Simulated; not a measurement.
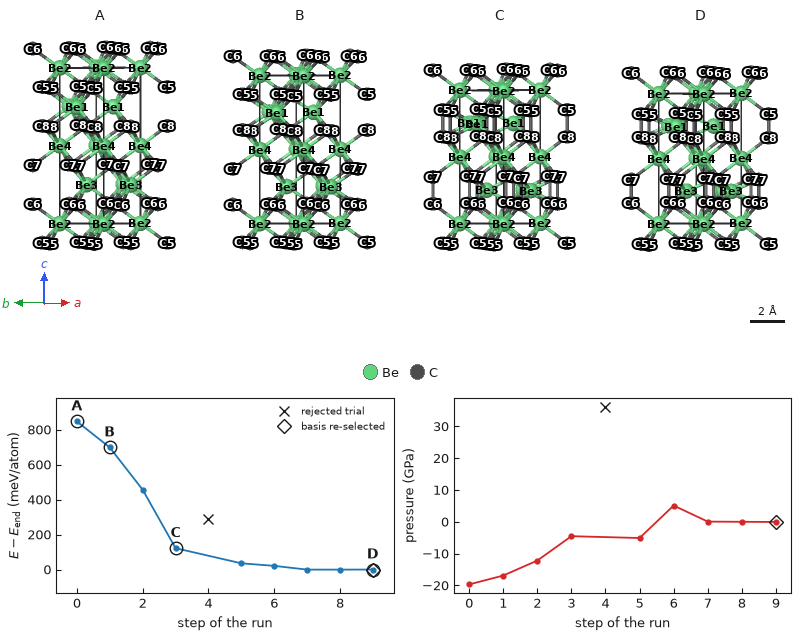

Frames of a relaxation of a crystal of BeC (a generated structure, set up in P6_3/mmc) (coarse preliminary run), marked on the history of the run. A ball-and-stick model of the cell of the calculation, seen from a free direction.

Level of theory: DFT PBE, scalar-relativistic, plane waves, PAW. Settings: plane-wave cutoff 420 eV; k-point mesh 6 × 6 × 2; occupations gaussian; smearing width 0.1 eV; no spin polarisation; cell and atoms relaxed; force threshold 0.04 eV/Å; at most 70 steps.

What happens along the run?

Answer. Over 7 accepted moves (9 points after the start) the energy falls by 847 meV per atom. The largest force component goes from 1.5 to 0.0013 eV/Å. The pressure goes from −19.69 to −0.05 GPa. The line search rejected the trial step at point 4 of the run, counted from 0. The SCF was repeated once at an unchanged geometry on a basis and grid sized afresh for the cell, which shifted the energy by 0.5 meV per atom at most. The largest moves relative to the cell, 0.27 Å, are those of C5, C6, C7 and C8. C5 goes along −c. Be stays in place. The drawn cell changes as follows: a = b 2.845 → 2.901 Å (+2.0 %), c 9.375 → 7.821 Å (−16.6 %); the volume changes by −13.3 %. Among the contacts that change: C5–C8 2.344 → 1.414 Å, Be1–C5 2.018 → 1.818 Å, Be2–C5 2.018 → 2.089 Å. New near contacts form: C5–C8 (2.34 → 1.41 Å), C6–C7 (2.34 → 1.41 Å). Among the angles between lasting bonds that change: Be3–C6–Be3 89.7° → 105.9°, C6–Be3–C6 89.7° → 105.9°, Be2–C6–Be3 180.0° → 166.2°. The space group stays P6_3/mmc (No. 194). Cost: 15 s on 1 thread of Arm Neoverse V1 (shared host), peak memory 0.31 GiB. Energy changes below include the shifts from bases selected anew. From step 0 to 1: C atoms move most (0.04 Å), volume −5.1 %, energy −149 meV per atom. From step 1 to 3: C atoms move most (0.17 Å), volume −10.4 %, energy −576 meV per atom. From step 3 to 9: C atoms move most (0.08 Å), volume +2.0 %, energy −122 meV per atom.

| step | E − E(0), meV/atom | largest force component, eV/Å | pressure, GPa | volume, Å³/atom | note |
| --- | --- | --- | --- | --- | --- |
| 0 | 0.00 | 1.5210 | -19.69 | 8.215 |  |
| 1 | -148.92 | 2.6047 | -16.89 | 7.796 |  |
| 2 | -390.62 | 3.9361 | -12.18 | 7.349 |  |
| 3 | -724.78 | 3.8773 | -4.52 | 6.985 |  |
| 4 | -558.46 | 13.6374 | 36.20 | 6.862 | rejected |
| 5 | -811.36 | 2.7400 | -5.09 | 7.092 |  |
| 6 | -825.91 | 2.8113 | 5.11 | 7.168 |  |
| 7 | -847.43 | 0.0591 | 0.07 | 7.126 |  |
| 8 | -847.45 | 0.0020 | 0.00 | 7.124 |  |
| 9 | -846.94 | 0.0013 | -0.05 | 7.124 | same geometry, new basis |
